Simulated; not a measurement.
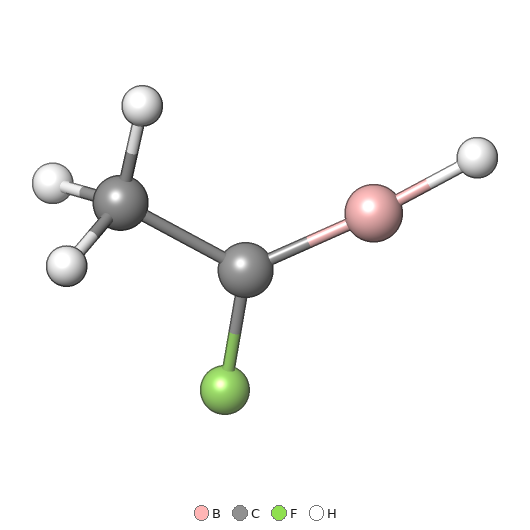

Computed geometry: PBE-D4/def2-SVP optimisation. No frequency run is at hand to confirm it as a minimum. Level of theory: RKS PBE-D4/def2-SVP.

What is the dipole moment?

1.48 D.

Give the dispersion correction at this level.

−11.1 kJ/mol.

Timing: the run behind this (8 atoms in its input) took 11 s of wall time on 2 threads of Arm Neoverse V1. The host was shared, so the time is rough. The program was a development build.
